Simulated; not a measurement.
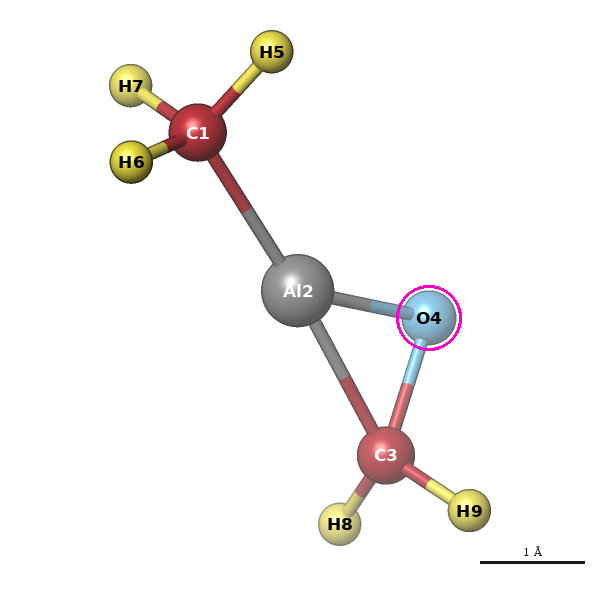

Orthographic view. Depth is shown by fading: the farther an atom, the more it takes the colour of the background. The computed structure is the end point of a PBE-D4/def2-SVP optimisation. No frequency run is at hand to confirm it as a minimum.

Which atoms are bonded to the circled atom?

Answer. The circled atom is O4; it is bonded to Al2, C3.

What is the shortest path along bonds from the circled atom to H5?

Answer. O4–Al2–C1–H5, 3 bonds; through space the two are 3.74 Å apart.

Of Al2 and O4, which is nearer the viewer?

Answer. Al2; the bond to O4 points away from the viewer, so it looks shorter than its 1.75 Å.

Which atom is nearest the viewer?

Answer. H6, 1.6 Å in front of the mean position.

Timing: the calculation behind this (9 atoms in its input) needed 10 s of wall time on 2 threads of Intel Xeon Platinum 8488C. The host was shared, so the time is rough. The program was a development build.
